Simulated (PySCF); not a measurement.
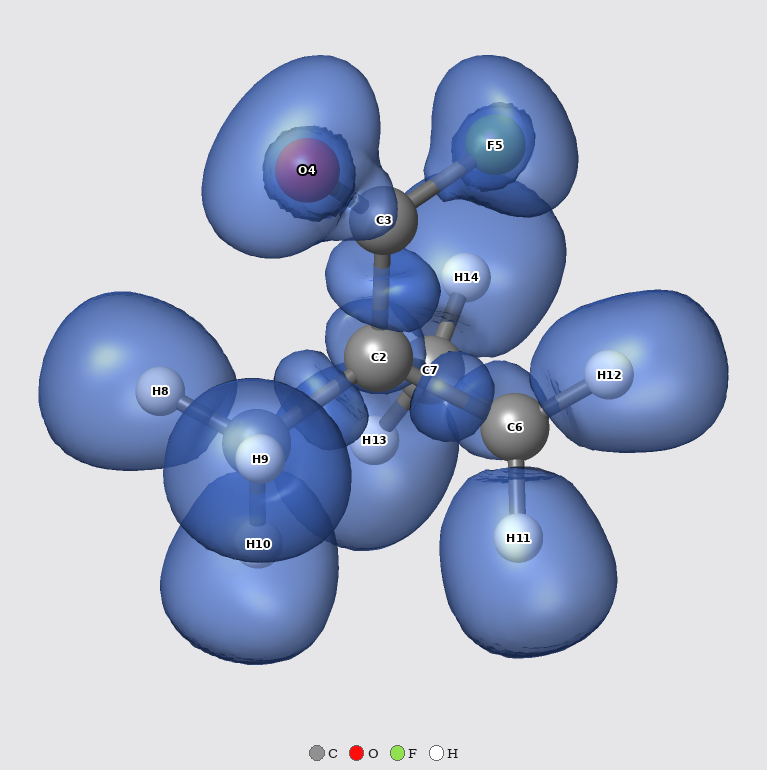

*C5H7FO (SMILES CC1(C(=O)F)CC1). Isosurface of the electron localisation function at 0.75 (blue), seen at a tilt. Core shells and regions of very low density are left out.*

Geometry: GFN2-xTB.

Theory: PySCF, CAM-B3LYP/def2-SVPD, SCF density, gas phase.

The calculation's input:

```
{"job": {"kind": "uv", "xc": "CAM-B3LYP", "basis": "def2-SVPD", "nstates": 8, "ntriplets": 3}, "charge": 0, "multiplicity": 1}
C     -0.390461    -1.422419    -0.498541
C      0.144012    -0.096571    -0.006236
C      1.589938    -0.106520     0.234755
O      2.368453    -0.986684     0.098083
F      2.047366     1.110318     0.681478
C     -0.477605     1.193526    -0.506569
C     -0.715646     0.768085     0.896500
H     -0.190634    -2.204167     0.231567
H      0.095078    -1.701541    -1.431467
H     -1.462398    -1.361517    -0.664379
H     -1.275576     1.092479    -1.225699
H      0.175480     2.033760    -0.685627
H     -1.681110     0.367452     1.164224
H     -0.227576     1.313325     1.689745
```

Launched as:

```sh
OMP_NUM_THREADS=1 python probes_run.py task.json out
```

> Describe the localisation domains.

The ELF exceeds this value in five regions between bonded C–C atoms (shared pairs), seven regions around hydrogen nuclei, one region on F in which the atom's valence shell and bonds are merged and one region on O in which the atom's valence shell and bonds are merged.

Values along some short contacts:
C–O (1.18 Å): the ELF peaks at about 0.85 between the atoms: a short, multiple covalent bond. C–F (1.37 Å): the ELF peaks at about 0.85 between the atoms: a shared but strongly polarised pair.

Timing: the TDDFT CAM-B3LYP/def2-SVPD run behind this (14 atoms in its input) needed 56 s on one thread of Arm Neoverse V1, with a peak memory of 0.9 GiB. The host was shared with other jobs, which can slow a run.
